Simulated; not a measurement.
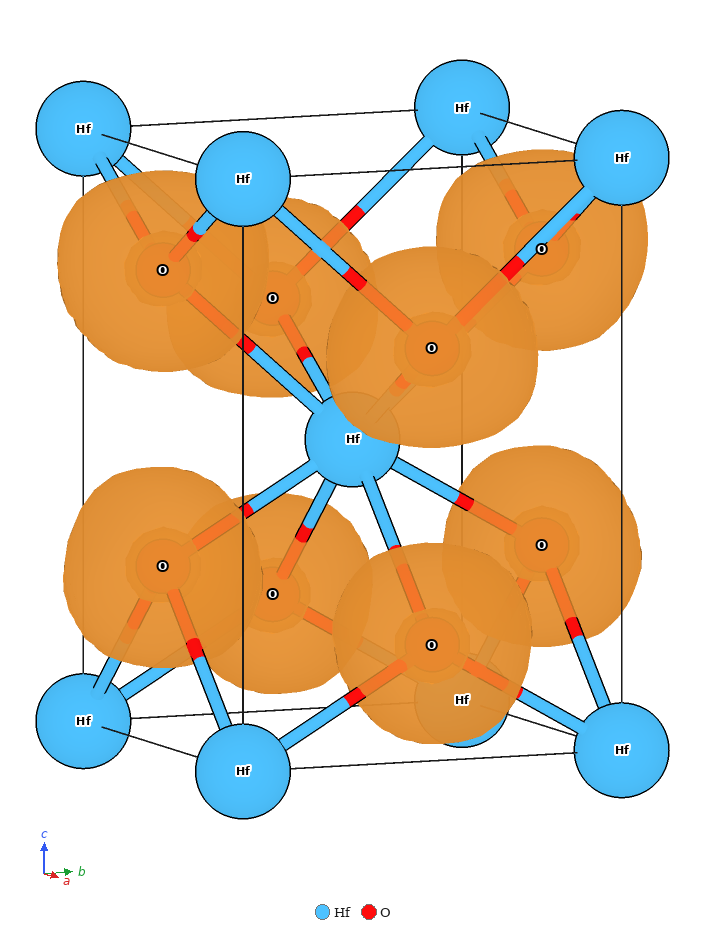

*HfO2. Isosurface of the electron localisation function at 0.65 (orange), seen slightly off an axis. Only the valence region is drawn (cores and ρ < 0.01 e/Å³ removed). Sticks mark near contacts.*

Space group P4₂/nmc; a generated structure, not necessarily the stable one.

Level of theory: DFT r2SCAN, scalar-relativistic, plane waves, PAW.

Describe the localisation domains.

The ELF exceeds this value in four regions wrapped around O (the valence shell of each), counted in one cell of 6 atoms. Any copies at cell faces, edges or corners count once. Along the contacts the grid gives the following. Hf–O (2.06 Å): the ELF peaks at about 0.85 in the valence shell of O, 0.6 Å from its nucleus, and drops to about 0.20 between the two atoms (no localised pair shows between them). Hf–O (2.39 Å): the ELF is about 0.10 at the midpoint; no localised pair shows between them.

Metal or insulator at this level of theory?

It is gapped, with a Kohn–Sham gap of 5.3 eV on the k-point mesh, an upper bound to the gap of this method.

The r2SCAN cell relaxation behind this (6 atoms in its input) took 17 s (wall time) on 6 threads of Intel Xeon Platinum 8488C (Sapphire Rapids), with a peak memory of 0.75 GiB. Command: `dft run input.yaml --threads 6 --pin off --max-ram 16384MiB --backend cpu --events-out ev --progress --plain --runs-dir out`. The host was shared, and the program was a development build.
